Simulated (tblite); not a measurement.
# Geometry relaxation, with input and output: B₂H₄O₂ (charge −1)

System: B₂H₄O₂, charge −1, multiplicity 2, SMILES [BH2-]B(O)O.
Method: GFN2-xTB, U-SCC (tblite 0.8.0).

The geometry comes from this level: GFN2-xTB.

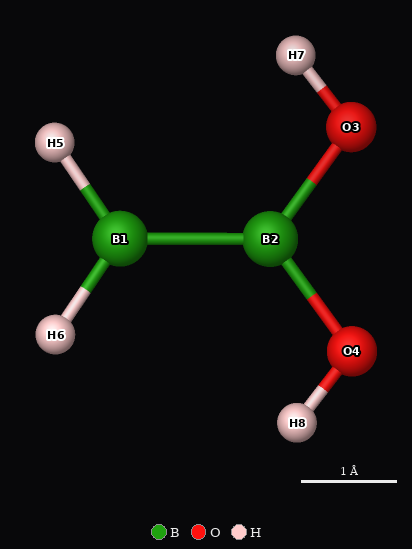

**Figure 1.** The starting structure (ball-and-stick view, seen on its broad side; atoms are numbered from 1 in the order of the input).

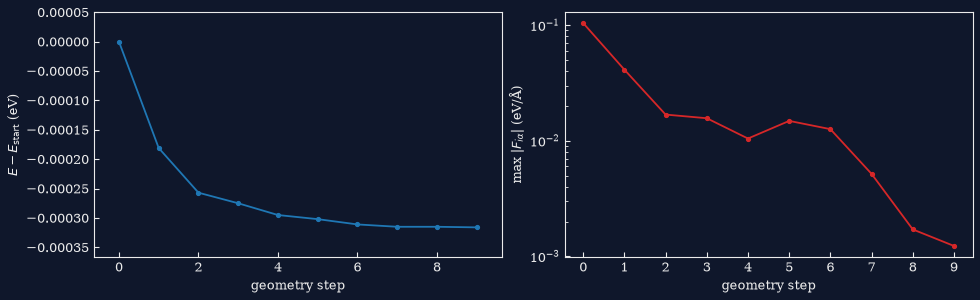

**Figure 2.** Progress of the relaxation, step by step (steps are counted from 0). The atoms keep their places after the best rigid fit (all moves are under 0.005 Å). The energy falls by next to nothing (0.0 eV) in 9 geometry steps. Largest force component: 0.1 eV/Å at the start, 0.0012 eV/Å at the end.

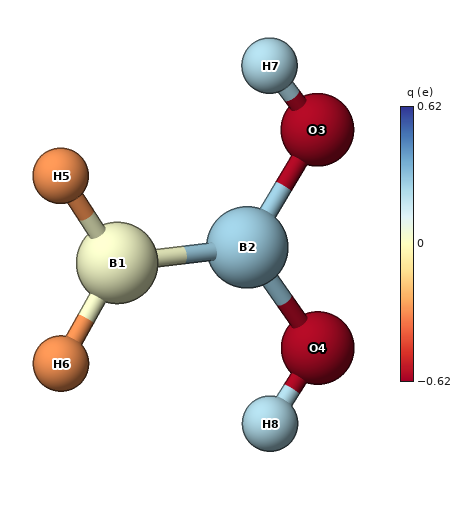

**Figure 3.** Mulliken charges, as the colour of each atom (ball-and-stick view, seen at a tilt; atoms are numbered from 1 in the order of the input). By element: B +0.03 to +0.28, O −0.59 and H −0.29 to +0.23 e.

The input and output of the run follow.

**Input file (job.py)**
```python
"""GFN2-xTB geometry optimisation"""
import json
import numpy as np
from tblite.interface import Calculator
from tblite.interface import symbols_to_numbers
from scipy.optimize import minimize

symbols = list(map(str, np.loadtxt("molecule.xyz", skiprows=2, usecols=0, dtype=str, ndmin=1)))
numbers = np.array(symbols_to_numbers(symbols))
positions = np.loadtxt("molecule.xyz", skiprows=2, usecols=(1, 2, 3), ndmin=2) / 0.529177210903

calculator = Calculator("GFN2-xTB", numbers, positions, charge=-1, uhf=1)
calculator.set("verbosity", 0)
calculator.set("accuracy", 0.01)
calculator.add("spin-polarization", 1.0)
last, frames, energies, grads = [None], [], [], []

def fun(x):
    calculator.update(x.reshape(-1, 3))
    last[0] = calculator.singlepoint(last[0])
    return float(last[0].get('energy')), last[0].get('gradient').ravel()

def show(x):
    e, g = fun(x)
    frames.append(x.reshape(-1, 3).tolist())
    energies.append(e)
    grads.append(g.reshape(-1, 3).tolist())
    print(f"{len(energies) - 1:4d} {e:16.9f} {np.abs(g).max():12.3e} {np.linalg.norm(g):12.3e}")

print("step      energy/Eh       max grad     grad norm")
show(positions.ravel())
opt = minimize(fun, positions.ravel(), jac=True, method="BFGS", callback=show, options={"gtol": 3e-05, "maxiter": 500})
print("converged:", opt.success, "-", opt.message)
fun(opt.x)
wfn = last[0]
final = opt.x.reshape(-1, 3)
print("final geometry (angstrom)")
for s, p in zip(symbols, final * 0.529177210903):
    print(f"{s:<2} {p[0]:12.6f} {p[1]:12.6f} {p[2]:12.6f}")
print(f"Total energy: {wfn.get('energy') * 627.5095:.8f} kcal/mol")
eps = np.atleast_2d(wfn.get("orbital-energies")) * 27.211386
occ = np.atleast_2d(wfn.get("orbital-occupations"))
filled = occ.sum(axis=0) if eps.shape[0] == 1 else occ[0]
homo = np.nonzero(filled > 0.5)[0].max()
print("  MO   occupation   energy/eV")
for i in range(max(0, homo - 4), min(eps.shape[1], homo + 5)):
    print(f"{i + 1:4d} {filled[i]:10.4f} {eps[0, i]:12.4f}")
mu = wfn.get("dipole") * 2.541746
print(f"Dipole moment: {np.linalg.norm(mu):.4f} D, components " + " ".join(f"{c:.4f}" for c in mu))
q = wfn.get("charges")
print("Charges:", " ".join(f"{s}{i + 1}={c:+.4f}" for i, (s, c) in enumerate(zip(symbols, q))))
out = {k: np.asarray(wfn.get(k)).tolist() for k in ("energy", "gradient", "charges", "dipole", "orbital-energies", "orbital-occupations")}
out.update(symbols=symbols, positions=(positions * 0.529177210903).tolist(), final=final.tolist(), frames=frames, step_energies=energies, grads=grads, success=bool(opt.success))
json.dump(out, open("results.json", "w"))
```

**File molecule.xyz**
```
8

B     -0.468460     0.996570    -0.022400
B      0.205060    -0.435720     0.010230
O      1.535830    -0.770390    -0.499550
O     -0.395880    -1.654950     0.552800
H      0.066850     1.996500    -0.486230
H     -1.587480     1.238570     0.414580
H      1.904260     0.039430    -0.846640
H     -1.260190    -1.410000     0.877210
```

Launch command:
```bash
python job.py
```

**Output**
```
step      energy/Eh       max grad     grad norm
   0    -12.824450638    2.027e-03    3.029e-03
   1    -12.824457293    8.009e-04    1.507e-03
   2    -12.824460080    3.275e-04    7.793e-04
   3    -12.824460748    3.045e-04    6.385e-04
   4    -12.824461475    2.032e-04    4.636e-04
   5    -12.824461764    2.888e-04    4.171e-04
   6    -12.824462090    2.449e-04    3.233e-04
   7    -12.824462210    1.006e-04    1.740e-04
   8    -12.824462239    3.321e-05    7.686e-05
   9    -12.824462247    2.386e-05    6.181e-05
converged: True - Optimization terminated successfully.
final geometry (angstrom)
B     -0.468629     0.997085    -0.022045
B      0.205548    -0.437319     0.009662
O      1.533673    -0.770744    -0.498248
O     -0.394090    -1.653645     0.551926
H      0.068476     1.997606    -0.487278
H     -1.589495     1.238163     0.415535
H      1.903122     0.038482    -0.845956
H     -1.258615    -1.409618     0.876403
Total energy: -8047.47189207 kcal/mol
  MO   occupation   energy/eV
   8     1.0000      -6.3914
   9     1.0000      -5.7874
  10     1.0000      -4.7911
  11     1.0000      -3.5371
  12     1.0000      -0.6276
  13     0.0000       3.6799
  14     0.0000       8.4023
  15     0.0000       9.1764
  16     0.0000      11.1056
Dipole moment: 0.6893 D, components -0.2932 0.6237 -0.0136
Charges: B1=+0.0275 B2=+0.2759 O3=-0.5869 O4=-0.5869 H5=-0.2926 H6=-0.2926 H7=+0.2278 H8=+0.2278
```

**Trajectory as extended XYZ (Å, eV, eV/Å), 10 frames, from step=0 to step=9**
```
8
Properties=species:S:1:pos:R:3:forces:R:3 step=0 energy=-348.97108
B    -0.4685    0.9966   -0.0224   -0.0101   0.0219   0.0034
B     0.2051   -0.4357    0.0102    0.0494  -0.1042  -0.0044
O     1.5358   -0.7704   -0.4995   -0.0634   0.0086   0.0282
O    -0.3959   -1.6549    0.5528    0.0289   0.0518  -0.0226
H     0.0669    1.9965   -0.4862    0.0162   0.0177  -0.0119
H    -1.5875    1.2386    0.4146   -0.0242  -0.0004   0.0102
H     1.9043    0.0394   -0.8466    0.0015   0.0040  -0.0018
H    -1.2602   -1.4100    0.8772    0.0017   0.0007  -0.0011
8
Properties=species:S:1:pos:R:3:forces:R:3 step=1 energy=-348.97126
B    -0.4686    0.9968   -0.0224    0.0026  -0.0045   0.0034
B     0.2056   -0.4368    0.0102    0.0184  -0.0412  -0.0045
O     1.5352   -0.7703   -0.4993   -0.0311   0.0095   0.0136
O    -0.3956   -1.6544    0.5526    0.0138   0.0276  -0.0106
H     0.0670    1.9967   -0.4864    0.0153   0.0171  -0.0113
H    -1.5877    1.2386    0.4147   -0.0234  -0.0001   0.0099
H     1.9043    0.0395   -0.8467   -0.0069  -0.0089   0.0048
H    -1.2602   -1.4100    0.8772    0.0113   0.0005  -0.0053
8
Properties=species:S:1:pos:R:3:forces:R:3 step=2 energy=-348.97134
B    -0.4685    0.9967   -0.0223    0.0074  -0.0143   0.0028
B     0.2060   -0.4377    0.0101   -0.0070   0.0107  -0.0041
O     1.5345   -0.7701   -0.4990   -0.0057  -0.0024   0.0047
O    -0.3953   -1.6538    0.5523    0.0078   0.0018  -0.0024
H     0.0673    1.9970   -0.4866    0.0119   0.0111  -0.0083
H    -1.5882    1.2386    0.4149   -0.0168  -0.0014   0.0075
H     1.9042    0.0393   -0.8466   -0.0091  -0.0082   0.0057
H    -1.2600   -1.4100    0.8771    0.0115   0.0028  -0.0059
8
Properties=species:S:1:pos:R:3:forces:R:3 step=3 energy=-348.97136
B    -0.4684    0.9966   -0.0222    0.0036  -0.0063   0.0021
B     0.2060   -0.4378    0.0100   -0.0094   0.0157  -0.0033
O     1.5343   -0.7701   -0.4988   -0.0003  -0.0058   0.0029
O    -0.3951   -1.6537    0.5523    0.0064  -0.0038  -0.0008
H     0.0675    1.9972   -0.4867    0.0090   0.0060  -0.0058
H    -1.5885    1.2386    0.4150   -0.0111  -0.0025   0.0053
H     1.9040    0.0392   -0.8465   -0.0083  -0.0063   0.0049
H    -1.2598   -1.4099    0.8770    0.0100   0.0031  -0.0052
8
Properties=species:S:1:pos:R:3:forces:R:3 step=4 energy=-348.97138
B    -0.4683    0.9964   -0.0222   -0.0045   0.0104   0.0008
B     0.2059   -0.4378    0.0099   -0.0066   0.0103  -0.0018
O     1.5340   -0.7702   -0.4986    0.0029  -0.0075   0.0014
O    -0.3948   -1.6535    0.5521    0.0048  -0.0066   0.0001
H     0.0679    1.9976   -0.4870    0.0037  -0.0023  -0.0014
H    -1.5890    1.2385    0.4153   -0.0013  -0.0038   0.0014
H     1.9037    0.0390   -0.8463   -0.0056  -0.0032   0.0031
H    -1.2594   -1.4099    0.8768    0.0066   0.0027  -0.0036
8
Properties=species:S:1:pos:R:3:forces:R:3 step=5 energy=-348.97138
B    -0.4683    0.9964   -0.0221   -0.0068   0.0149   0.0002
B     0.2058   -0.4376    0.0098   -0.0031   0.0039  -0.0010
O     1.5339   -0.7703   -0.4985    0.0016  -0.0060   0.0013
O    -0.3946   -1.6535    0.5521    0.0039  -0.0045  -0.0003
H     0.0681    1.9977   -0.4871    0.0013  -0.0046   0.0003
H    -1.5893    1.2384    0.4154    0.0021  -0.0035   0.0000
H     1.9036    0.0388   -0.8462   -0.0037  -0.0020   0.0020
H    -1.2592   -1.4098    0.8767    0.0046   0.0019  -0.0025
8
Properties=species:S:1:pos:R:3:forces:R:3 step=6 energy=-348.97139
B    -0.4684    0.9967   -0.0221   -0.0061   0.0126  -0.0004
B     0.2056   -0.4374    0.0097    0.0011  -0.0029   0.0001
O     1.5338   -0.7706   -0.4984   -0.0011  -0.0023   0.0012
O    -0.3943   -1.6536    0.5520    0.0024  -0.0002  -0.0010
H     0.0684    1.9977   -0.4873   -0.0013  -0.0049   0.0017
H    -1.5895    1.2383    0.4155    0.0042  -0.0017  -0.0012
H     1.9033    0.0386   -0.8460   -0.0009  -0.0009   0.0006
H    -1.2588   -1.4097    0.8765    0.0018   0.0003  -0.0009
8
Properties=species:S:1:pos:R:3:forces:R:3 step=7 energy=-348.97139
B    -0.4686    0.9969   -0.0220   -0.0029   0.0052  -0.0005
B     0.2056   -0.4373    0.0097    0.0015  -0.0025   0.0004
O     1.5337   -0.7707   -0.4983   -0.0021  -0.0001   0.0010
O    -0.3941   -1.6537    0.5520    0.0013   0.0017  -0.0011
H     0.0685    1.9977   -0.4873   -0.0017  -0.0028   0.0015
H    -1.5896    1.2382    0.4156    0.0030  -0.0001  -0.0010
H     1.9031    0.0385   -0.8460    0.0003  -0.0008   0.0000
H    -1.2587   -1.4096    0.8764    0.0006  -0.0006  -0.0002
8
Properties=species:S:1:pos:R:3:forces:R:3 step=8 energy=-348.97139
B    -0.4686    0.9971   -0.0220   -0.0005   0.0001  -0.0004
B     0.2055   -0.4373    0.0097    0.0004   0.0000   0.0003
O     1.5337   -0.7708   -0.4983   -0.0017   0.0004   0.0007
O    -0.3941   -1.6537    0.5519    0.0008   0.0016  -0.0009
H     0.0685    1.9976   -0.4873   -0.0012  -0.0011   0.0008
H    -1.5895    1.2382    0.4155    0.0014   0.0006  -0.0005
H     1.9031    0.0385   -0.8459    0.0004  -0.0009   0.0000
H    -1.2586   -1.4096    0.8764    0.0005  -0.0007  -0.0001
8
Properties=species:S:1:pos:R:3:forces:R:3 step=9 energy=-348.97140
B    -0.4686    0.9971   -0.0221    0.0002  -0.0012  -0.0003
B     0.2056   -0.4373    0.0097   -0.0003   0.0011   0.0002
O     1.5337   -0.7707   -0.4983   -0.0011   0.0002   0.0005
O    -0.3941   -1.6536    0.5519    0.0006   0.0010  -0.0006
H     0.0685    1.9976   -0.4873   -0.0008  -0.0004   0.0005
H    -1.5895    1.2382    0.4155    0.0006   0.0008  -0.0002
H     1.9031    0.0385   -0.8460    0.0003  -0.0009   0.0000
H    -1.2586   -1.4096    0.8764    0.0005  -0.0007  -0.0001
```

**Summary**

| quantity | value |
| --- | --- |
| outcome | converged |
| total energy | −12.824462 hartree |
| basis functions | 20 |
| largest force | 0.001 eV/Å |
| hardware | 1 thread of Intel Xeon @ 2.70GHz, 189 GiB of memory available, shared host |
| wall time | 0.79 s |
| peak memory | 0.081 GiB |
